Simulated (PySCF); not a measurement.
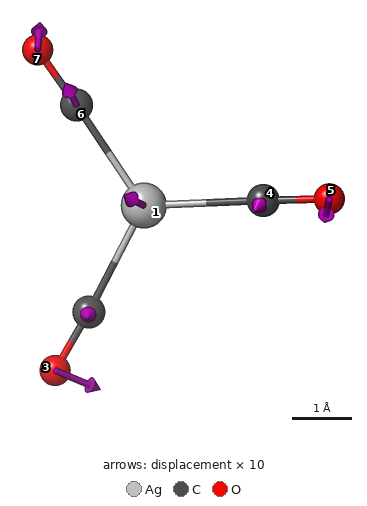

This is a relaxation of AgC$_{3}$O$_{3}$ (multiplicity 2). The starting structure is drawn; purple arrows show the displacements, magnified 10 times. The two geometries are superimposed by the best rigid fit.

The picture is a ball-and-stick view, seen at a tilt.

The start comes from GFN2-xTB.

Level of theory: PBE0-D3(BJ)/def2-SVP geometry optimisation, gas phase in PySCF 2.14.0, density-fitted response routines. 

### Atoms of which element are displaced furthest, and by how much?

Oxygen: up to 0.097 Å, against 0.059 Å for silver.

### What did the optimiser do to the structure, and how much energy did it gain?

The largest move after the best rigid fit is that of an O atom, 0.097 Å. By element the largest moves are O 0.097 Å, Ag 0.059 Å, C 0.058 Å. Some distances before and after: Ag–C 2.055 → 2.066 Å, C–O 1.148 → 1.139 Å. Among the angles between lasting bonds that change: Ag–C–O 175.3° → 179.4°, Ag–C–O 176.3° → 178.8°, C–Ag–C 120.4° → 118.2°. The energy falls by 0.38 kcal/mol in 11 geometry steps. Largest force component: 1.1 eV/Å at the start, 0.022 eV/Å at the end. The run took about 110 core-seconds on a shared host.
